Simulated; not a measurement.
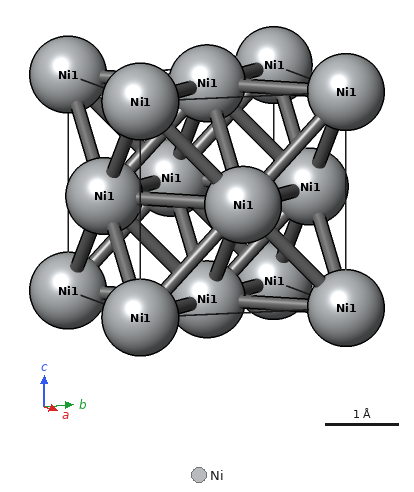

The input geometry (ball-and-stick view of the cell 4 times as large as that of the calculation, set on its symmetry axes, seen slightly off an axis; atoms are numbered from 1 in the order of the input). An atom can appear more than once, as a periodic image.

# Single-point calculation of Ni

The run: single-point calculation of Ni (Fm-3m, 1 atom in the cell). Method and program: DFT, LDA, PAW with the program's default frozen-core files, scalar-relativistic, spin-polarised.

Its volume is 0.69 times that of the source entry. It belongs to a series of runs on one base structure; here: volume scaled by 0.686, to set the pressure. Figures and captions count atoms from 1; the log counts them from 0 in places.

What the program printed:
```
Engine: dft, aarch64-unknown-linux-gnu
Pseudopotentials: kind: paw
Pseudopotential: Ni, paw, valence charge 18, recommended cutoff 420 eV (normal), Ni.paw
Functional definition: SPW92
  exchange = slater_x
  correlation = pw_c
Crystal: 1 atoms, lattice volume = 6.891 Å³
Basis set: ecut = 420 eV, 137 PW (Γ)
Bands: 14, of which v1, the nominal top of the filled ones, is band 9 counted from 1 (8 counted from 0)
Symmetry: 48 space group operations
Space group: Fm-3m (ITA 225), of the structure as read, at distance tolerance 1.9e-5 Å
Magnetic group: BNS 225.116 (UNI 1618), of the structure as read, at distance tolerance 1.9e-5 Å
k-points: 328 of 10648
Non-local potential: Ni, projectors of the file, l = 0: 3, l = 1: 2, l = 2: 3, l = 3: 1
PAW form: soft (Blöchl's): semilocal exchange-correlation on the pseudo side does not see the compensation charge
PAW frozen core: Ni, regenerated for the run's functional, and the local potential with it (the file was generated under x = pbe(κ = 0.804, μ = 0.2195149727645171), c = pbe(β = 0.06672455060314922))
PAW one-centre angular grid: Ni, 590 points (default); XC on 64 Gauss nodes
Initial density: superposition of atomic densities (chi_scale 0.1, normalization cell)
Starting moments: Σ|m| = 1 μB on 1 of 1 site
Initial wavefunctions: pseudopotential atomic-orbital guess
Functional: x = slater, c = lda
SCF iter   1: F=—  HF=-5768.522631 eV  |F-HF|=—  |Δ(HF+E_count)|=         —  Δρ=1.72e-1 (↑1.72e-1 ↓7.84e-2)  dr2=2.04e0  dr2_m=2.36e-1  M=0.552 μB ∫|m|=0.570 μB  β_m=0.30  ethr=3.10e-3  ⟨swp⟩=5.1  Hψ=43964  notcnv=0
Mixer restart at iter 1: flushing history
preconditioner: auto → none  [metal: Δε(μ)=0.001 eV  Ē_g=22.042 eV  σ=0.100 eV  W_gap=0.00  n_scr=0 (ndim 8)  ℏωp=44.7 eV  f_vac=0.000  D(μ)=1.27/eV (n_scr^D=14)]
SCF iter   2: F=—  HF=-5769.116150 eV  |F-HF|=—  |Δ(HF+E_count)|=   5.94e-1  Δρ=9.62e-2 (↑2.90e-2 ↓9.62e-2)  dr2=3.11e-1  dr2_m=1.40e-1  M=0.529 μB ∫|m|=0.545 μB  β_m=0.27  ethr=3.10e-3  ⟨swp⟩=3.2  Hψ=22467  notcnv=0  defer=168
SCF iter   3: F=—  HF=-5769.780788 eV  |F-HF|=—  |Δ(HF+E_count)|=   6.65e-1  Δρ=5.62e-2 (↑3.20e-2 ↓5.62e-2)  dr2=2.11e-2  dr2_m=1.15e-1  M=0.506 μB ∫|m|=0.524 μB  β_m=0.39  ethr=1.73e-3  ⟨swp⟩=2.6  Hψ=15830  notcnv=0  defer=172
SCF iter   4: F=—  HF=-5771.319045 eV  |F-HF|=—  |Δ(HF+E_count)|=    1.54e0  Δρ=3.80e-2 (↑2.06e-2 ↓3.80e-2)  dr2=1.14e-2  dr2_m=5.27e-2  M=0.420 μB ∫|m|=0.441 μB  β_m=0.26  ethr=1.17e-4  ⟨swp⟩=2.5  Hψ=21182  notcnv=0  defer=223
SCF iter   5: F=—  HF=-5771.684019 eV  |F-HF|=—  |Δ(HF+E_count)|=   3.65e-1  Δρ=1.78e-2 (↑1.78e-2 ↓1.05e-2)  dr2=2.74e-3  dr2_m=1.22e-2  M=0.381 μB ∫|m|=0.402 μB  β_m=0.57  ethr=6.35e-5  ⟨swp⟩=2.4  Hψ=17655  notcnv=0  defer=229
SCF iter   6: F=—  HF=-5771.797824 eV  |F-HF|=—  |Δ(HF+E_count)|=   1.14e-1  Δρ=7.18e-4 (↑7.18e-4 ↓5.74e-4)  dr2=4.82e-5  dr2_m=1.13e-6  M=0.352 μB ∫|m|=0.373 μB  β_m=0.77  ethr=1.52e-5  ⟨swp⟩=2.2  Hψ=15146  notcnv=0  defer=229
SCF iter   7: F=—  HF=-5771.798252 eV  |F-HF|=—  |Δ(HF+E_count)|=   4.28e-4  Δρ=6.10e-4 (↑4.96e-4 ↓6.10e-4)  dr2=4.44e-5  dr2_m=2.47e-7  M=0.352 μB ∫|m|=0.373 μB  β_m=0.88  ethr=2.68e-7  ⟨swp⟩=2.4  Hψ=13764  notcnv=0  defer=229
SCF iter   8: F=—  HF=-5771.798346 eV  |F-HF|=—  |Δ(HF+E_count)|=   9.44e-5  Δρ=4.13e-4 (↑3.45e-4 ↓4.13e-4)  dr2=2.02e-5  dr2_m=7.83e-8  M=0.351 μB ∫|m|=0.372 μB  β_m=0.94  ethr=2.46e-7  ⟨swp⟩=1.0  Hψ=9184  notcnv=0  defer=229
SCF iter   9: F=—  HF=-5771.798353 eV  |F-HF|=—  |Δ(HF+E_count)|=   6.36e-6  Δρ=6.26e-5 (↑3.00e-5 ↓6.26e-5)  dr2=2.98e-7  dr2_m=1.81e-8  M=0.351 μB ∫|m|=0.372 μB  β_m=0.89  ethr=1.12e-7  ⟨swp⟩=1.5  Hψ=10520  notcnv=0  defer=229
SCF iter  10: F=—  HF=-5771.798353 eV  |F-HF|=—  |Δ(HF+E_count)|=   1.03e-7  Δρ=1.74e-5 (↑1.47e-5 ↓1.74e-5)  dr2=3.58e-10  dr2_m=1.63e-8  M=0.351 μB ∫|m|=0.372 μB  β_m=0.94  ethr=1.66e-9  ⟨swp⟩=2.4  Hψ=13335  notcnv=0  defer=229
SCF iter  11: F=—  HF=-5771.798353 eV  |F-HF|=—  |Δ(HF+E_count)|=  5.00e-11  Δρ=1.93e-6 (↑1.93e-6 ↓1.18e-6)  dr2=3.70e-10  dr2_m=9.89e-12  M=0.351 μB ∫|m|=0.372 μB  β_m=0.88  ethr=1.99e-12  ⟨swp⟩=2.4  Hψ=16008  notcnv=0  defer=229
SCF iter  12: F=-5771.798353 eV  HF=-5771.798353 eV  |F-HF|=7.28e-12  |Δ(HF+E_count)|=  1.19e-10  Δρ=4.22e-7 (↑2.75e-7 ↓4.22e-7)  dr2=1.95e-11  dr2_m=4.72e-13  M=0.351 μB ∫|m|=0.372 μB  ethr=1.99e-12  ⟨swp⟩=2.8  Hψ=25864  notcnv=0
SCF 1 converged in 12 iterations: F = -5771.798353 eV  dr2 = 1.95e-11
  greatest PAW one-centre occupation: 1.003 electrons in one spin orbital (limit 2), on the Ni atom at site 0 (counted from 0), in its partial waves of l = 1
```

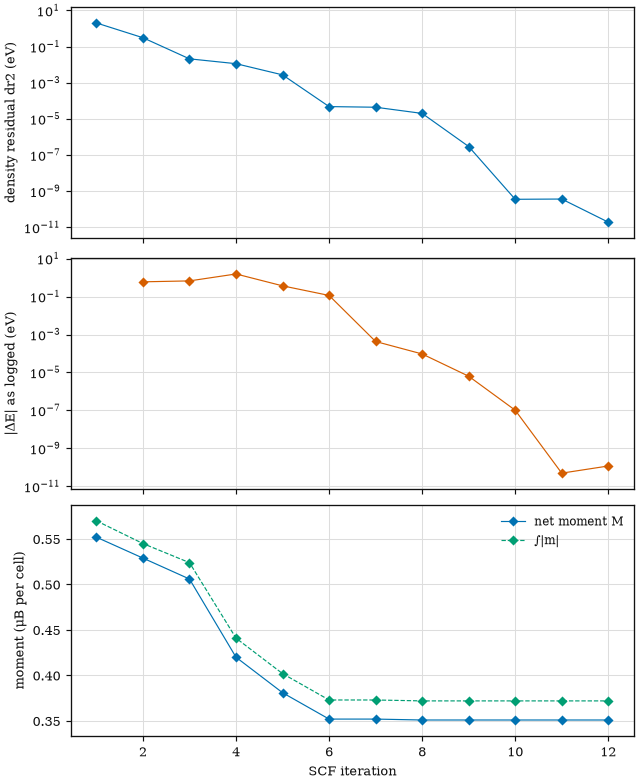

Convergence of the self-consistent field: density residual dr2, size of the energy change and magnetic moment against the SCF iteration. The residual falls almost steadily, with no more than small rises. The net moment goes from 0.6 to 0.4 μB per cell.

```
SCF converged after 12 iterations
Magnetization: 0.3507 μB (9.1754 up, 8.8246 down)
Absolute magnetization: 0.3722 μB (∫|ρ↑−ρ↓|, with the PAW one-centre terms)
Spin contamination: 0.0008 ħ² per cell (⟨S²⟩ above its minimum at these occupations)
Per-site moments (μB) at R_I (Å): [(0.36046372389700315, 0.8811072878883646)]
Free energy (F): -5771.798353 eV
Harris-Foulkes:  -5771.798353 eV  (|F-HF|=7.28e-12)
Internal energy: -5771.750559 eV  (E = F + TS)
E sigma→0 (E₀):  -5771.774456 eV
Entropy (-TS):   -0.047794 eV (-47.794 meV/atom)
Fermi energy:    30.890995 eV
--- Per-component energies (eV) ---
  E_band       = -75.550304
  E_kinetic    = 296.548589
  E_local      = -2660.395108  (includes V_loc(G=0)·N_el)
  E_nonlocal   = 641.356144
  E_hartree    = 1143.621617
  E_xc         = -90.072310
  E_vxc        = -116.719866  (∫ρ·V_xc dr)
  E_paw        = -1562.673628  (= ΣΔE_a)
  E_vpaw       = -523.584150  (= ΣTr[D̂ρ^β])
  E_aug_tail   = 0.000556  (compensation charges beyond the density's cutoff)
  E_ewald      = -3540.570540
  E_core_change = 0.434120  (= ΣΔE_core)
  E_smearing   = -0.047794  (= −TS)
  E_closure    = -0.000000  (closes the sum)
  Σ components = -5771.798353   (vs F -5771.798353, Δ=0.00e0)
--- Forces (eV/Å), atoms counted from 1 ---
  atom   1  Ni    -0.00000000     0.00000000     0.00000000
  max |Σ_I F_I| component: 7.81e-32 eV/Å
--- Stress (GPa, compression-positive) ---
      233.147794       0.000000      -0.000000
        0.000000     233.147794      -0.000000
        0.000000       0.000000     233.147794
  P = ⅓ Tr σ = 233.1478 GPa (2331.478 kbar)
--- Band table (eV; the first three rows and the last of 656) ---
  k-point 0 ↑: bands = ["-72.9146", "-33.1181", "-33.1181", "-33.1181", "18.2867", "26.9486", "26.9486", "26.9486", "29.1902", "29.1902", "57.8660", "65.5678", "65.5678", "65.5678"]
  k-point 1 ↑: bands = ["-72.9098", "-33.1410", "-33.1210", "-33.1210", "18.4032", "26.9025", "26.9851", "26.9851", "29.1716", "29.1716", "57.8254", "64.2389", "65.5045", "65.5045"]
  k-point 2 ↑: bands = ["-72.8961", "-33.2078", "-33.1295", "-33.1295", "18.7465", "26.7739", "27.0853", "27.0853", "29.1257", "29.1257", "57.5513", "61.9971", "65.3431", "65.3431"]
  k-point 327 ↓: bands = ["-72.1570", "-33.4471", "-33.3551", "-33.0904", "24.2230", "25.6221", "26.4491", "29.3656", "31.4470", "41.3622", "43.1857", "44.9394", "48.0899", "67.5292"]
```

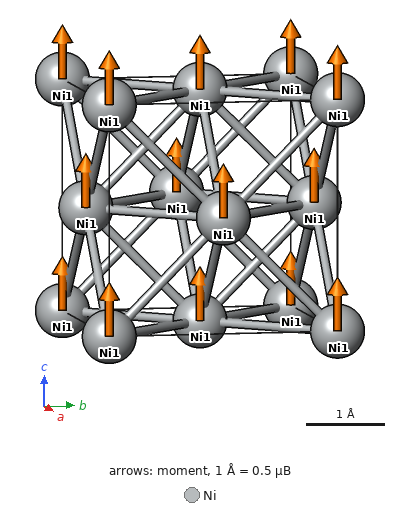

Magnetic moments of the sites as orange arrows (ball-and-stick view of the cell 4 times as large as that of the calculation, set on its symmetry axes, seen slightly off an axis; atoms are numbered from 1 in the order of the input); small moments hardly show. The run is collinear, so the axis drawn is arbitrary. Site moments: Ni1 (0.36 μB). They are counted near the atoms and needn't add up to the moment of the cell.

The run was set up as follows.

Input:
```yaml
crystal:
  lattice:
    - [0.0, 1.5103925775, 1.5103925775]
    - [1.5103925775, 0.0, 1.5103925775]
    - [1.5103925775, 1.5103925775, 0.0]
  atoms:
    - { symbol: Ni, position: [0.0, 0.0, 0.0], spin: 1.0 }
magnetization:
  spin_polarized: true
kpoints:
  mp_grid: { grid: [22, 22, 22] }
scf:
  occupations: { method: fermi_dirac, width: 0.1 }
hamiltonian:
  xc: lda
  pseudopotentials: { kind: paw }
output:
  forces: true
  stress: true
  eigenvalues: true
```

Launched with:
```bash
dft run input.yaml --threads 2 --pin off --max-ram 7168MiB --backend cpu --events-out ev --progress --plain --runs-dir out
```

Key numbers:

| quantity | value |
| --- | --- |
| outcome | converged |
| space group (tolerance 0.01 Å) | Fm-3m (225) |
| electrons treated | 18 |
| free energy | −5771.7984 eV |
| Fermi energy | 30.891 eV |
| net moment of the cell | 0.35 μB |
| integrated absolute moment | 0.37 μB |
| pressure | 233.15 GPa |
| largest force (length of the vector) | under 0.001 eV/Å |
| hardware | 2 threads of Arm Neoverse V2, 112 GiB of memory available, shared host |
| wall time | 3.3 s (CPU time 6.2 s) |
| peak memory | 0.32 GiB |

The cell is under a pressure of 233 GPa at this level, so it is not at its equilibrium volume.
